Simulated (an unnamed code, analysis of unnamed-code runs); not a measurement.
# MgS (Fm-3m):H_S (+1), local modes and isotope shifts

Which modes are local to H_S in MgS (Fm-3m), and how do they shift with mass?

Program: the unnamed code. Level of theory: plane-wave PAW DFT, PBE; finite-displacement force constants among the atoms nearest to a defect, the others at rest. Results are calculated unless marked as measured.

## Step 1: Set-up

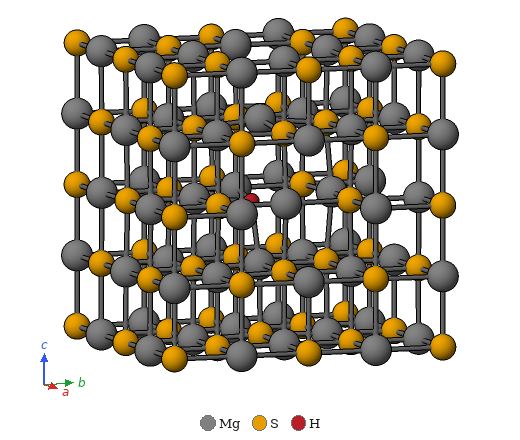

Start, viewed slightly off an axis; magnesium grey, sulfur orange, hydrogen red. Some periodic images of atoms are drawn too.

The cell holds 64 atoms: 32 Mg, 31 S and 1 H. Its edges and angles: a = 10.459 Å, b = 10.459 Å, c = 10.459 Å, α = 90.0°, β = 90.0°, γ = 90.0°. It derives from MgS (space group Fm-3m). Nearest the centre at fractional (0.250, 0.500, 0.500): H31 at 0.43 Å, Mg19 at 2.55 Å, Mg12 at 2.55 Å, Mg25 at 2.55 Å, Mg57 at 2.79 Å, Mg28 at 2.79 Å, Mg27 at 2.79 Å, S61 at 3.62 Å. The cell carries charge +1.

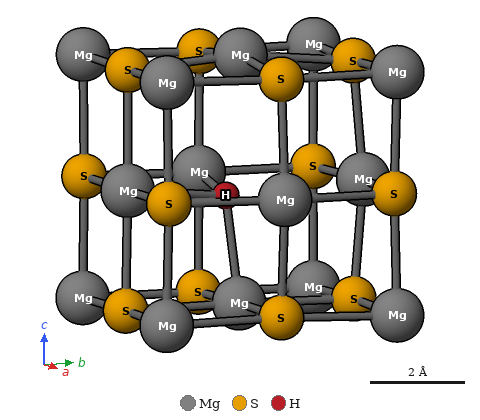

The atoms within 5 Å of the centre.

The cell's shortest repeat is 10.5 Å.

## Step 2: Vibrational modes, charge +1

Displacing only the atoms next to the defect is far cheaper than the whole cell and serves for modes that stay there; each atom costs up to six self-consistent solves.

The 7 atoms nearest to the defect's light atom are displaced in turn, the others stay at rest.

The input, phon.qp1/input.yaml:

```yaml
crystal:
  lattice:
    - [10.45884561, 0.0, 0.0]
    - [0.0, 10.45884561, 0.0]
    - [0.0, 0.0, 10.45884561]
  atoms:
    - { symbol: Mg, position: [-0.0010064966, -0.00035571583, -0.0004275903] }
    - { symbol: Mg, position: [-0.00172081723, 0.24879159511, 0.24870939802] }
    - { symbol: Mg, position: [0.24910569167, 0.00053623906, 0.25032407062] }
    - { symbol: Mg, position: [0.24910605914, 0.25039320762, 0.00049982265] }
    - { symbol: S, position: [-0.00025137199, -0.00077934194, 0.25018394216] }
    - { symbol: S, position: [-0.00024634248, 0.25024685561, -0.00085794957] }
    - { symbol: S, position: [0.24948168471, -0.00044256815, -0.00050948599] }
    - { symbol: S, position: [0.24878468011, 0.2511334719, 0.25109776441] }
    - { symbol: Mg, position: [-0.00011050622, 0.00053987855, 0.49953895721] }
    - { symbol: Mg, position: [-0.00114561118, 0.24935712831, 0.74959336199] }
    - { symbol: Mg, position: [0.2493911788, 0.00146848932, 0.75003127028] }
    - { symbol: Mg, position: [0.24743071788, 0.25599371976, 0.49785479449] }
    - { symbol: S, position: [0.00027660889, -0.00042530782, 0.74897175155] }
    - { symbol: S, position: [0.00067697146, 0.25115542339, 0.49921892261] }
    - { symbol: S, position: [0.25033454131, 0.00634778293, 0.50077413834] }
    - { symbol: S, position: [0.24911724471, 0.25538573383, 0.74639405692] }
    - { symbol: Mg, position: [-0.0001120201, 0.49960763615, 0.00048412007] }
    - { symbol: Mg, position: [-0.00116010566, 0.74967130568, 0.2492708924] }
    - { symbol: Mg, position: [0.24739927604, 0.49793420777, 0.25626835259] }
    - { symbol: Mg, position: [0.24938464969, 0.75007715826, 0.00143671428] }
    - { symbol: S, position: [0.0006030999, 0.49929851679, 0.25104944024] }
    - { symbol: S, position: [0.00027002629, 0.74905142262, -0.00050579587] }
    - { symbol: S, position: [0.25032430295, 0.5008161803, 0.00643218936] }
    - { symbol: S, position: [0.24910855153, 0.74649240562, 0.25529597201] }
    - { symbol: Mg, position: [0.00573057552, 0.49794402023, 0.49782492252] }
    - { symbol: Mg, position: [-0.00068928569, 0.74981135276, 0.74973496193] }
    - { symbol: Mg, position: [0.24952140777, 0.50002392561, 0.76719930317] }
    - { symbol: Mg, position: [0.24951259817, 0.76705722714, 0.49994289678] }
    - { symbol: S, position: [0.00489510519, 0.49961834178, 0.74639787233] }
    - { symbol: S, position: [0.00486089242, 0.74648752608, 0.4995398276] }
    - { symbol: H, position: [0.22589056526, 0.4767409964, 0.4761645217] }
    - { symbol: S, position: [0.24949246741, 0.74520595163, 0.74515921407] }
    - { symbol: Mg, position: [0.49978297323, -5.54236e-05, -0.00011821659] }
    - { symbol: Mg, position: [0.4991619873, 0.24935533857, 0.24927858544] }
    - { symbol: Mg, position: [0.74913966483, -0.00035341937, 0.24942523782] }
    - { symbol: Mg, position: [0.7491433965, 0.24949985285, -0.00042613737] }
    - { symbol: S, position: [0.49854361555, -0.00042458015, 0.2507146602] }
    - { symbol: S, position: [0.49853853079, 0.25076332631, -0.00049643568] }
    - { symbol: S, position: [0.74926018981, -0.00023563785, -0.00030889627] }
    - { symbol: S, position: [0.74871196654, 0.25024740905, 0.25018801421] }
    - { symbol: Mg, position: [0.49959660922, 0.00147251339, 0.49982461575] }
    - { symbol: Mg, position: [0.49931371012, 0.24981202332, 0.74974523148] }
    - { symbol: Mg, position: [0.74944908116, -5.351201e-05, 0.75021710242] }
    - { symbol: Mg, position: [0.75006014069, 0.25039543186, 0.4995364377] }
    - { symbol: S, position: [0.49857975972, -5.014622e-05, 0.74900858773] }
    - { symbol: S, position: [0.49596001113, 0.2553832785, 0.4995489281] }
    - { symbol: S, position: [0.74905609652, -0.00043665275, 0.49991908424] }
    - { symbol: S, position: [0.74907430228, 0.25077053194, 0.74896916543] }
    - { symbol: Mg, position: [0.49957805658, 0.49988327118, 0.0014385569] }
    - { symbol: Mg, position: [0.49930339372, 0.74980992416, 0.24973988368] }
    - { symbol: Mg, position: [0.75004524553, 0.49961401909, 0.25032475057] }
    - { symbol: Mg, position: [0.74944591768, 0.75028065727, -0.00012035445] }
    - { symbol: S, position: [0.49598263223, 0.49962030052, 0.25531589743] }
    - { symbol: S, position: [0.49857721975, 0.74908273713, -0.00011909537] }
    - { symbol: S, position: [0.74904668275, 0.49998119037, -0.00052153048] }
    - { symbol: S, position: [0.74906449916, 0.74905656963, 0.25070555243] }
    - { symbol: Mg, position: [0.51670515516, 0.50002149493, 0.4999580054] }
    - { symbol: Mg, position: [0.4996088284, 0.75010558503, 0.75004242844] }
    - { symbol: Mg, position: [0.75100243701, 0.49988809399, 0.75002202306] }
    - { symbol: Mg, position: [0.75099187998, 0.75008310452, 0.49981953177] }
    - { symbol: S, position: [0.49471010916, 0.4999961809, 0.74515760766] }
    - { symbol: S, position: [0.49472460237, 0.74520730848, 0.4999250293] }
    - { symbol: S, position: [0.75595174359, 0.50081631173, 0.50077146803] }
    - { symbol: S, position: [0.74944799599, 0.74907995913, 0.74901040539] }
  host:
    repeats: [2, 2, 2]
    atoms:
      - { symbol: Mg, position: [0.0, 0.0, 0.0] }
      - { symbol: Mg, position: [0.0, 0.5, 0.5] }
      # ... 6 more atoms of the perfect host
total_charge: 1
basis:
  ecutwfc: 420
  xc_grid: 2
hamiltonian:
  xc: pbe
kpoints:
  mp_grid: { grid: [1, 1, 1] }
scf:
  occupations: { method: fermi_dirac, width: 0.01 }
  max_iter: 60
output: {}
checkpoint:
  read: "../qp1.relax_smeared.run"
  write: "../phon.qp1.run"
  compress: false
  write_wavefunctions: false
  write_every: 100000
phonons:
  supercell: [1, 1, 1]
  displaced_sites: [11, 18, 24, 26, 27, 30, 56]
```

Started as:

```
> dft run input.yaml --threads 4 --pin off --max-ram 14131MiB --backend cpu --events-out ev --progress --plain --runs-dir out
```

Numbers of over 12 decimals in the logs are rounded to 6 here.

Log:

```text
[... repeated set-up lines and file paths are left out, and long positions are rounded to six places ...]
Engine: dft, aarch64-unknown-linux-gnu
Pseudopotentials: kind: paw
Pseudopotential: Mg, paw, valence charge 10, recommended cutoff 420 eV (normal), Mg.paw
Pseudopotential: S, paw, valence charge 6, recommended cutoff 420 eV (normal), S.paw
Pseudopotential: H, paw, valence charge 1, recommended cutoff 420 eV (normal), H.paw
Functional definition: PBE
  parameter kappa = 0.804
  parameter beta = 0.066725
  exchange = pbe_x(kappa = kappa, mu = beta*pi^2/3)
  correlation = pbe_c(beta = beta)
Crystal: 64 atoms, lattice volume = 1144.066 Å³
Basis set: ecut = 420 eV, 22335 PW (Γ), exchange–correlation on 144×144×144 points (8 copies of the dense FFT grid, shifted against one another)
Bands: 317, of which v1, the nominal top of the filled ones, is band 253 counted from 1 (252 counted from 0)
Symmetry: 1 space group operations
k-points: 1
Non-local potential: Mg, projectors of the file, l = 0: 3, l = 1: 2, l = 2: 1
Non-local potential: S, projectors of the file, l = 0: 2, l = 1: 2, l = 2: 2
Non-local potential: H, projectors of the file, l = 0: 2, l = 1: 1
PAW form: soft (Blöchl's): semilocal exchange-correlation on the pseudo side does not see the compensation charge
PAW one-centre angular grid: Mg, 110 points (default); XC on 64 Gauss nodes
PAW one-centre angular grid: S, 110 points (default); XC on 64 Gauss nodes
PAW one-centre angular grid: H, 110 points (default); XC on 64 Gauss nodes
Initial density: read from a saved state, or passed on in memory by an earlier SCF of this step, an earlier step, the calling program or the single point that the run made first
Initial wavefunctions: those read from a saved state, or passed on in memory by an earlier step or the calling program
Functional: x = pbe(κ = 0.804, μ = 0.219515), c = pbe(β = 0.066725)
iter 1 solved again at ethr=1.95e-11 eV; its pass at ethr=3.10e-3 eV (dr2=9.86e-8 eV) is discarded
SCF iter   1: F=—  HF=-89637.337936 eV  |F-HF|=—  |Δ(HF+E_count)|=         —  Δρ=3.48e-6  dr2=9.87e-8  ethr=1.95e-11  ⟨swp⟩=2.0  Hψ=883  notcnv=0
preconditioner: auto → Resta (q_TF=auto, 2.381 Å⁻¹)  ε∞=3.9  [insulator: Δε(μ)=2.859 eV  Ē_g=10.148 eV  σ=0.010 eV  W_gap=1.00  n_scr=250 (ndim 8)  ℏωp=17.4 eV  f_vac=0.000  D(μ)=0.00/eV (n_scr^D=0)  ε∞_Penn≈3.9]
SCF iter   2: F=—  HF=-89637.337936 eV  |F-HF|=—  |Δ(HF+E_count)|=   7.51e-8  Δρ=2.10e-6  dr2=4.13e-8  ethr=1.95e-11  ⟨swp⟩=2.0  Hψ=375  notcnv=0
SCF iter   3: F=—  HF=-89637.337936 eV  |F-HF|=—  |Δ(HF+E_count)|=   3.85e-8  Δρ=2.32e-7  dr2=8.16e-10  ethr=8.16e-12  ⟨swp⟩=3.0  Hψ=569  notcnv=0
SCF iter   4: F=—  HF=-89637.337936 eV  |F-HF|=—  |Δ(HF+E_count)|=  2.62e-10  Δρ=7.57e-8  dr2=6.27e-11  ethr=1.00e-12  ⟨swp⟩=3.0  Hψ=1165  notcnv=0
SCF iter   5: F=-89637.337936 eV  HF=-89637.337936 eV  |F-HF|=1.46e-11  |Δ(HF+E_count)|=  4.37e-11  Δρ=1.42e-8  dr2=3.68e-12  ethr=1.00e-12  ⟨swp⟩=4.0  Hψ=827  notcnv=0
SCF 1 converged in 5 iterations: F = -89637.337936 eV  dr2 = 3.68e-12
[...]
SCF 2 converged in 8 iterations: F = -89637.337926 eV  dr2 = 6.57e-13
[...]
SCF 3 converged in 14 iterations: F = -89637.337928 eV  dr2 = 3.45e-13
[...]
SCF 4 converged in 8 iterations: F = -89637.337920 eV  dr2 = 5.26e-13
[...]
SCF 5 converged in 13 iterations: F = -89637.337921 eV  dr2 = 2.57e-12
[...]
SCF 6 converged in 8 iterations: F = -89637.337920 eV  dr2 = 5.31e-13
[...]
SCF 7 converged in 13 iterations: F = -89637.337921 eV  dr2 = 2.80e-12
[...]
SCF 8 converged in 7 iterations: F = -89637.337934 eV  dr2 = 5.39e-12
[...]
SCF 9 converged in 13 iterations: F = -89637.337930 eV  dr2 = 1.65e-13
[...]
SCF 10 converged in 7 iterations: F = -89637.337931 eV  dr2 = 5.67e-12
[...]
SCF 11 converged in 13 iterations: F = -89637.337933 eV  dr2 = 3.19e-13
[...]
SCF 12 converged in 7 iterations: F = -89637.337935 eV  dr2 = 5.63e-12
[...]
SCF 13 converged in 13 iterations: F = -89637.337928 eV  dr2 = 6.42e-13
[...]
SCF 14 converged in 8 iterations: F = -89637.337920 eV  dr2 = 5.26e-13
[...]
SCF 39 converged in 14 iterations: F = -89637.337924 eV  dr2 = 4.87e-14
[...]
SCF 40 converged in 8 iterations: F = -89637.337919 eV  dr2 = 6.77e-13
[...]
SCF 41 converged in 13 iterations: F = -89637.337920 eV  dr2 = 6.01e-12
[...]
SCF 42 converged in 8 iterations: F = -89637.337919 eV  dr2 = 6.83e-13
[...]
SCF 43 converged in 14 iterations: F = -89637.337920 eV  dr2 = 1.12e-13
SCF converged after 5 iterations
Free energy (F): -89637.337936 eV
Harris-Foulkes:  -89637.337936 eV  (|F-HF|=1.46e-11)
Internal energy: -89637.337936 eV  (E = F + TS)
E sigma→0 (E₀):  -89637.337936 eV
Fermi energy:    7.461893 eV
--- Per-component energies (eV) ---
  E_band       = -10783.574989
  E_kinetic    = 5812.803671
  E_local      = -53889.203753  (includes V_loc(G=0)·N_el)
  E_nonlocal   = 3918.881840
  E_hartree    = 19210.173293
  E_xc         = -3983.478452
  E_vxc        = -3967.815136  (∫ρ·V_xc dr)
  E_paw        = -27981.184053  (= ΣΔE_a)
  E_vpaw       = -1078.587053  (= ΣTr[D̂ρ^β])
  E_aug_tail   = -0.001129  (compensation charges beyond the density's cutoff)
  E_ewald      = -32725.329352
  E_smearing   = -0.000000  (= −TS)
  E_closure    = -0.000000  (closes the sum)
  E_deformation_potential = 13.118550  (in the stress; not in F)
  Σ components = -89637.337936   (vs F -89637.337936, Δ=0.00e0)
--- Forces (eV/Å), atoms counted from 1 ---
  atom   1  Mg    -0.00002456     0.00000142     0.00004128
  atom   2  Mg     0.00002214    -0.00007595     0.00003677
  [... 9 atoms left out ...]
  atom  12  Mg    -0.00002796     0.00045279    -0.00021507
  [... 6 atoms left out ...]
  atom  19  Mg    -0.00020789    -0.00028497    -0.00068727
  [... 5 atoms left out ...]
  atom  25  Mg    -0.00033653    -0.00023379    -0.00014383
  [... 1 atom left out ...]
  atom  27  Mg     0.00012785    -0.00013766    -0.00061057
  atom  28  Mg     0.00000944     0.00026430     0.00010027
  [... 2 atoms left out ...]
  atom  31  H      0.00074361    -0.00036618     0.00137512
  atom  32  S      0.00017866    -0.00003526     0.00008789
  [... 24 atoms left out ...]
  atom  57  Mg    -0.00053010    -0.00011184    -0.00010924
  [... 3 atoms left out ...]
  atom  61  S      0.00012456    -0.00005776    -0.00002177
  atom  62  S      0.00004789     0.00002348     0.00019835
  [... 2 atoms left out ...]
  max |Σ_I F_I| component: 1.46e-4 eV/Å
--- Band table (eV) ---
  k-point 0: bands = ["-68.7591", "-68.7584", "-68.7581", "-68.7557", [... 309 left out ...] "13.6968", "13.7004", "13.7006", "13.7840"]
--- Phonons: 42 displaced members + reference (amplitude 0.0025 Å, Σ member SCF iterations 448) ---
  symmetry images taken by strict's conditions (phonons.symmetry_images: auto; settled by no image being taken that strict refuses)
  force constants formed among 7 of 64 sites (Mg 11, Mg 18, Mg 24, Mg 26, Mg 27, H 30, Mg 56); the other 57 at rest. The modes move the named sites alone.
  the frequencies, the zero-point energy and the sums are of the block with the acoustic sum rule laid on its rows. Row sums over every site: 4.4e-4 eV/Å² at the most
  transpose residual: 7.2e-5 eV/Å²
  largest component of a force at the reference: 1.4e-3 eV/Å on a named site, 7.8e-4 eV/Å on a site at rest
  frequencies among the named sites at Γ of the cell (cm⁻¹): 130.21 131.23 164.32 208.27 208.34 208.69 213.05 213.32 231.46 231.64 231.65 231.74 233.29 233.32 264.34 267.35 267.42 269.43 588.04 591.02 607.24
  unstable modes among the named sites: 0
  frequencies as built, with no sum rule (cm⁻¹): 130.23 131.25 164.32 208.27 208.34 208.69 213.06 213.33 231.46 231.64 231.65 231.74 233.29 233.33 264.34 267.35 267.42 269.44 588.07 591.04 607.16
  zero-point energy: 0.354929 eV/cell   skipped modes (ω ≤ 0): 0
  not written: the harmonic force-constant file, the file of eigenvectors (these modes' are written with the force constants), the density of states and the dispersion, which are of every site
```

The job ended after 12 min (4 threads of Arm Neoverse N1, shared host; peak memory 1.4 GiB).

In the SCF lines HF is the Harris–Foulkes energy and dr2 the Hartree energy of the density residual, in eV; the loop may stop once dr2 is under the threshold and the program's other checks hold. Hψ counts applications of the Hamiltonian.

Frequencies (cm⁻¹): 130, 131, 164, 208, 208, 209, 213, 213, 231, 232, 232, 232, 233, 233, 264, 267, 267, 269, 588, 591, 607.

The highest modes, neighbours within 0.3 cm⁻¹ together, with the atoms that hold the largest share of the mass-weighted motion:

```tsv
mode (cm⁻¹)	modes	mostly on	share
607	1	H31	0.96
591	1	H31	0.96
588	1	H31	0.96
269	1	6 Mg atoms	1.00
267	2	6 Mg atoms	1.00
264	1	6 Mg atoms	1.00
233	2	6 Mg atoms	0.99
```

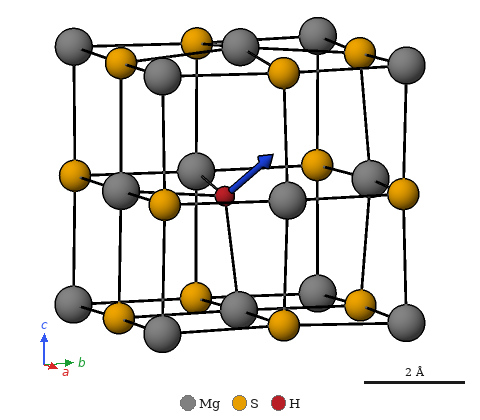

Displacements in the mode at 607 cm⁻¹; arrows are exaggerated.

The same force constants with one atom's mass changed (harmonic; one of equivalent atoms and modes; a selection: the three modes with most weight on each atom were tried, and rows pass where the shift fits the atom's share). 0.113 u is the muon, whose zero-point motion makes the harmonic value poor.

```tsv
atom	mass (u)	new mass (u)	mode (cm⁻¹)	with the new mass (cm⁻¹)	old over new
H31	1.008	0.113	607	1785	0.340
H31	1.008	0.113	591	1735	0.341
H31	1.008	0.113	588	1725	0.341
H31	1.008	2.014	607	438	1.386
H31	1.008	2.014	591	427	1.385
H31	1.008	2.014	588	425	1.384
H31	1.008	3.016	607	367	1.654
H31	1.008	3.016	591	358	1.653
H31	1.008	3.016	588	356	1.650
Mg25	24.305	25.983	232	229	1.014
Mg19	24.305	25.983	208	206	1.013
```

## Step 3: Summary of results

```
atoms displaced      : 7
highest modes        : 607, 591, 588, 269 cm⁻¹
highest mode lies on : H31, share 0.96
```

What this shows: The highest mode among the displaced atoms lies at 607 cm⁻¹, with a share of 0.96 on H31. More than 3 % above the host's highest zone-centre mode (389 cm⁻¹, from a linear-response run of the host's unit cell, which may be at another functional or a lower cutoff, so it is good to some per cent) lie 607 cm⁻¹ (H31), 591 cm⁻¹ (H31), 588 cm⁻¹ (H31). A mode above the host's spectrum can't spread into the crystal, and holding atoms can only lower the highest mode, so that one is local unless the host has higher modes off the zone centre. In the relaxed cell the nearest neighbours of H31 are Mg19 at 2.32 Å, Mg25 at 2.32 Å and Mg12 at 2.33 Å. Deuterium moves the 607 cm⁻¹ mode to 438 cm⁻¹, a ratio of 1.386 against √2 = 1.414 for a hydrogen on a fixed wall. Limits: harmonic modes at zero temperature, the far atoms held, one cell of 64 atoms sampled at the zone centre, and PBE's own bond lengths, which move frequencies by a few per cent.

[Logs are printed without paths, hosts, clocks, repeated set-up lines and the standing remarks that a program may print on its own settings, such as how far it seeks lower states.]

[Hosts, paths, dates, database ids (printed as entryN), source tags and the programs' standing remarks are cut or masked in the printed files.]

[For some hosts the program warned that the k-mesh of the response run may be too coarse for force constants and the static dielectric constant; such warnings are not shown here.]
